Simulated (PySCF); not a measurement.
**Run report: V³⁺, atomic calculation**

- system: V³⁺, configuration 1s2 2s2 2p6 3s2 3p6 3d2, multiplicity 3.
- method: unrestricted B2PLYP, dyall-av2z, non-relativistic, point nucleus (PySCF)

## Log (extracts)
```
damping factor = 0
level_shift factor = 0
DIIS = <class 'pyscf.scf.diis.CDIIS'>
diis_start_cycle = 1
diis_space = 10
diis_damp = 0
SCF conv_tol = 1e-09
SCF conv_tol_grad = None
number electrons alpha = 11  beta = 9
XC functionals = 0.53*HF + 0.47*B88, 0.73*LYP
    A. D. Becke.,  Phys. Rev. A 38, 3098 (1988)
    C. Lee, W. Yang, and R. G. Parr.,  Phys. Rev. B 37, 785 (1988)
    B. Miehlich, A. Savin, H. Stoll, and H. Preuss.,  Chem. Phys. Lett. 157, 200 (1989)
cycle= 1 E= -941.791633578466  delta_E= -0.00578  |g|= 0.0177  |ddm|= 0.0365
cycle= 2 E= -941.791672942895  delta_E= -3.94e-05  |g|= 0.00528  |ddm|= 0.00601
cycle= 3 E= -941.791676008005  delta_E= -3.07e-06  |g|= 0.00126  |ddm|= 0.00189
cycle= 4 E= -941.791676185155  delta_E= -1.77e-07  |g|= 3.33e-05  |ddm|= 0.000332
cycle= 5 E= -941.79167618554  delta_E= -3.85e-10  |g|= 7.03e-06  |ddm|= 1.75e-05
converged SCF energy = -941.79167618554  <S^2> = 2.0011214  2S+1 = 3.0007475
```

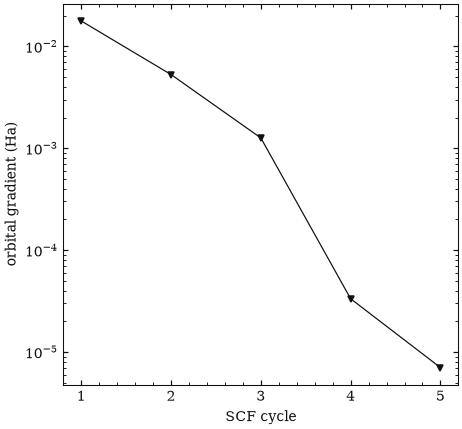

Figure 1. Convergence: orbital gradient against the SCF cycle. The residual falls at every step. It goes from 0.018 to 7.0×10⁻⁶ in 5 steps.

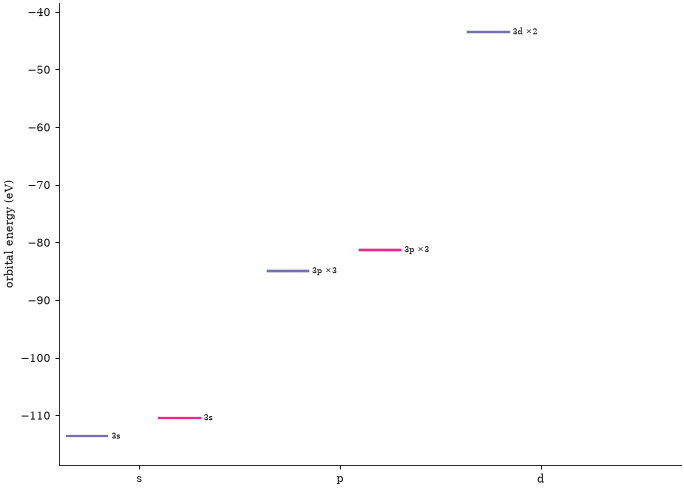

Figure 2. Orbital energies of the mean field, from the top down to −113.7 eV, by angular momentum, α spin at the left of each column and β at the right; ×n counts the orbitals under one label. The highest filled orbital is 3d α at −43.5 eV, the lowest empty one d α at −31.7 eV.

## Input file
```python
from pyscf import gto, scf, dft, mp, cc
import basis_set_exchange as bse
mol = gto.M(atom="V 0 0 0", charge=3, spin=2, symmetry="D2h",
            basis=gto.basis.parse(bse.get_basis("dyall-av2z", elements=["V"], fmt="nwchem")))
mf = dft.UKS(mol, xc="0.53*HF + 0.47*B88, 0.73*LYP")
mf.irrep_nelec = {'Ag': (4, 3), 'B1g': (1, 0), 'B1u': (2, 2), 'B2u': (2, 2), 'B3u': (2, 2)}
mf.kernel()
```

The script is an equivalent of what the driver set up; the driver started from orbitals of its own, so the log can be shorter than this script's would be, and it computed the properties (radii, ⟨L²⟩, response) afterwards. It held the occupations shell by shell, which the script's counts by irreducible representation don't always enforce. The second-order step of the double hybrid, with the core frozen, followed the SCF and isn't in the script.

## Summary

```tsv
quantity	value
outcome	converged
total energy	−941.792836 hartree
mean-field energy	−941.791676 hartree
kinetic energy	941.251561 hartree
second-order correlation (valence shells only, unscaled; the total energy holds 0.27 of it)	−0.004296 hartree
⟨S²⟩	2.001
⟨L²⟩	12.01
SCF iterations	5
hardware	1 CPU thread, shared host
CPU time	4.1 s (integrals apart)
```
